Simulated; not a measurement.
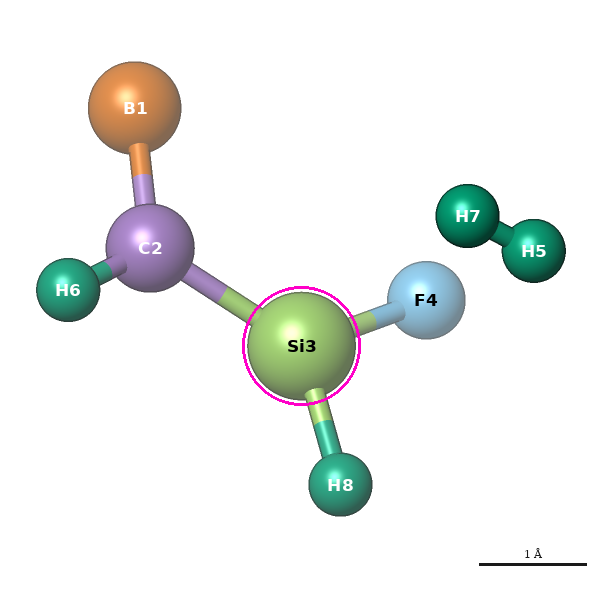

Orthographic view. Atoms fade into the background with distance from the viewer. The computed structure is the end point of a PBE0-D4/def2-TZVP optimisation. No frequency run is at hand to confirm it as a minimum.

> Name the neighbours of the circled atom.

The circled atom is Si3; it is bonded to C2, F4, H8.

> Which atom is farthest from the viewer?

F4, 1.5 Å behind the mean position.

> Of C2 and H6, which is nearer the viewer?

H6; the bond to C2 points away from the viewer, so it looks shorter than its 1.09 Å.

Run time: the PBE0-D4/def2-TZVP run behind this (8 atoms in its input) took 73 s (wall time) on 2 threads of Arm Neoverse V1. The host was shared, so the time is rough. The program was a development build.
